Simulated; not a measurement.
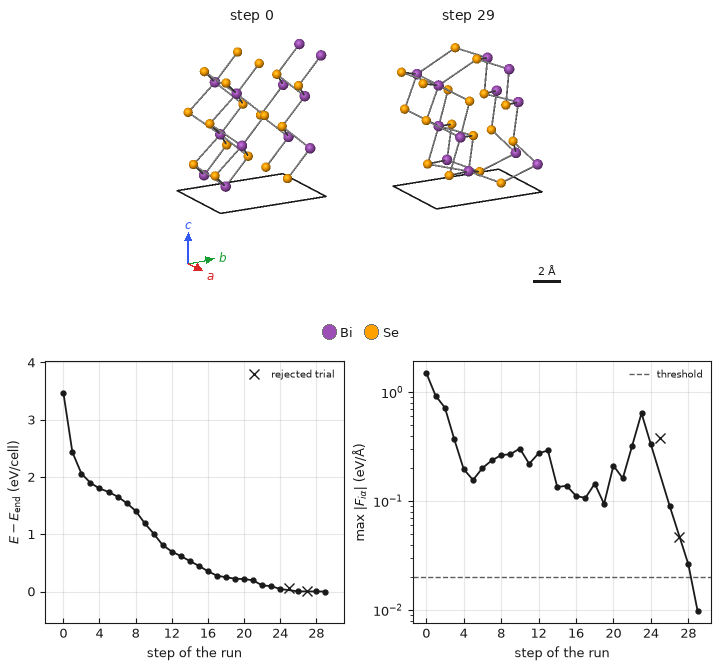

First and last geometry of a relaxation of a slab of composition Bi2Se3 (cut from the R-3m phase), with the history of the run. The picture is a ball-and-stick view of the 2 × 1 repeat of the cell, outlined in the plane, without the vacuum, seen slightly off an axis.

The slab is the (1 0 1) face of Bi2Se3.

Theory: DFT PBE+D3(BJ), scalar-relativistic, plane waves, PAW. Set-up: plane-wave cutoff 420 eV; k-point mesh 9 × 4 × 1; occupations gaussian; smearing width 0.05 eV; no spin polarisation; dipole correction; atoms relaxed in a fixed cell; force threshold 0.02 eV/Å; at most 60 steps.

### What do the curves and the structures tell?

It converged. A Bi atom moves most relative to the layer's centre: 2.45 Å at 69° to the normal (−c side). Largest moves by element: Bi 2.45 Å, Se 1.75 Å. The cell doesn't change. Some distances before and after: Bi–Se 4.726 → 2.766 Å, Bi–Se 4.726 → 2.810 Å, Bi–Se 3.069 → 3.932 Å, Bi–Se 2.863 → 3.603 Å. New bonds form, among them: Bi–Se (4.73 → 2.77 Å), Bi–Se (4.73 → 2.81 Å). Bond angles that change, for instance: Se–Bi–Se 91.0° → 131.8°, Se–Bi–Se 174.5° → 146.6°, Bi–Se–Bi 92.7° → 117.4°. After 27 accepted moves (29 points after the start) the energy has fallen by 3.473 eV per cell of the calculation. Largest force component: 1.5 eV/Å at the start, 0.0097 eV/Å at the end. The line search rejected the trial steps at points 25, 27 of the run.

| step | E − E(0), meV/atom | largest force component, eV/Å | note |
| --- | --- | --- | --- |
| 0 | 0.00 | 1.5125 |  |
| 1 | -69.37 | 0.9323 |  |
| 2 | -94.23 | 0.7215 |  |
| 3 | -105.05 | 0.3700 |  |
| 4 | -111.58 | 0.1973 |  |
| 5 | -115.57 | 0.1566 |  |
| 6 | -121.06 | 0.2014 |  |
| 7 | -128.49 | 0.2369 |  |
| 8 | -137.59 | 0.2647 |  |
| 9 | -151.98 | 0.2705 |  |
| 10 | -164.19 | 0.3047 |  |
| 11 | -177.53 | 0.2204 |  |
| 12 | -184.99 | 0.2753 |  |
| 13 | -190.27 | 0.2925 |  |
| 14 | -196.03 | 0.1349 |  |
| 15 | -201.68 | 0.1386 |  |
| 16 | -207.82 | 0.1120 |  |
| 17 | -213.13 | 0.1070 |  |
| 18 | -214.96 | 0.1448 |  |
| 19 | -216.61 | 0.0945 |  |
| 20 | -217.03 | 0.2122 |  |
| 21 | -218.50 | 0.1624 |  |
| 22 | -224.37 | 0.3230 |  |
| 23 | -225.28 | 0.6431 |  |
| 24 | -228.60 | 0.3326 |  |
| 25 | -227.86 | 0.3818 | rejected |
| 26 | -231.40 | 0.0909 |  |
| 27 | -231.36 | 0.0471 | rejected |
| 28 | -231.52 | 0.0264 |  |
| 29 | -231.54 | 0.0097 |  |

The PBE+D3(BJ) relaxation behind this (15 atoms in its input) took 20 min of wall time on 8 threads of AMD EPYC 7B13 (Zen 3), with a peak memory of 5.8 GiB. Command: `dft run input.yaml --threads 8 --pin off --max-ram 15360MiB --backend cpu --events-out ev --progress --plain --runs-dir out`. The host was shared with other jobs. The program was a development build.
